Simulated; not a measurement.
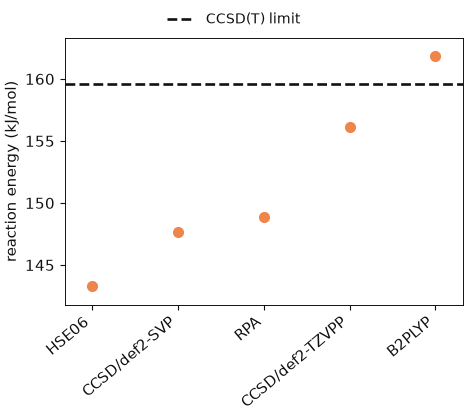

Electronic reaction energy of AlSiNH₆O ([OH][AlH][NH][SiH3]) + C₂H₇Al (C[CH2][AlH2]) → Al₂H₄O ([OH][AlH][AlH2]) + C₂H₉NSi (CCN[SiH3]) (SMILES in brackets) at several levels (functionals in def2-TZVPP unless a basis is named), isolated molecules at PBE0-D4 triple-zeta geometries, minima by their frequencies, no zero-point or thermal terms. The line is frozen-core CCSD(T) at the basis limit (MP2 extrapolated from triple and quadruple zeta, plus CCSD(T) less MP2 in a smaller set). RPA and B2PLYP hold a correlation term that converges slowly with the basis, so part of the distance to the limit is basis error. No dispersion term is added to B2PLYP. The distance of CCSD/def2-SVP and CCSD/def2-TZVPP to the limit includes basis error.

> What range do the values span, the line included?

From 143.3 kJ/mol (HSE06) to 161.8 kJ/mol (B2PLYP).

> What do zero-point energy and temperature add?

Zero-point change 5.9 kJ/mol; at 298.15 K and 1 bar the CCSD(T) limit plus thermal terms gives an enthalpy of reaction of 165.1 and a free energy of 165.7 kJ/mol (harmonic PBE0-D4 modes, ideal gas).

Note: one conformer of each flexible molecule.
